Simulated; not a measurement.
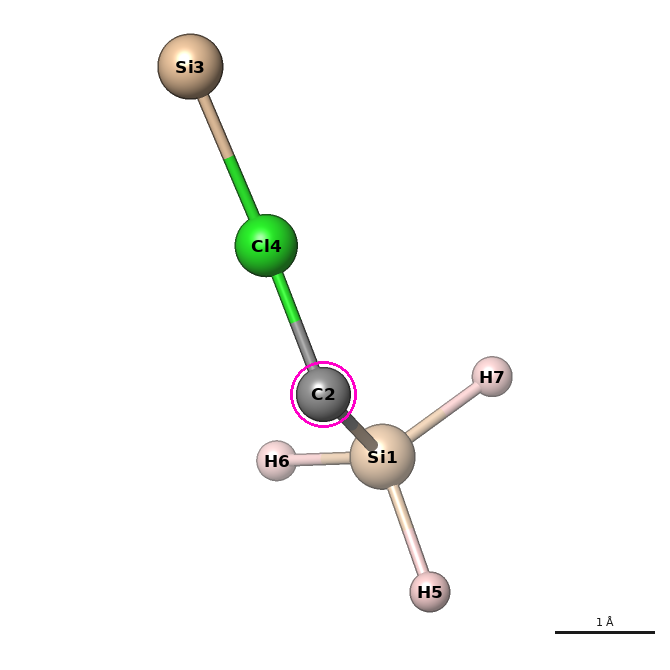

Orthographic view. Atoms fade into the background with distance from the viewer. The computed structure is the end point of a PBE0-D4/def2-TZVP optimisation. No frequency run is at hand to confirm it as a minimum.

**Which atoms are bonded to the circled atom?**

The circled atom is C2; it is bonded to Si1, Cl4.

**Which two atoms are farthest apart in space?**

Si3 and H5, 6.11 Å.

**Which atom is farthest from the viewer?**

H6, 1.6 Å behind the mean position.

**Of Si1 and C2, which is nearer the viewer?**

C2; the bond to Si1 points away from the viewer, so it looks shorter than its 1.86 Å.

The PBE0-D4/def2-TZVP run behind this (7 atoms in its input) took 30 s of wall time on 2 threads of Intel Xeon 6975P-C. The host was shared with other jobs. The program was a development build.
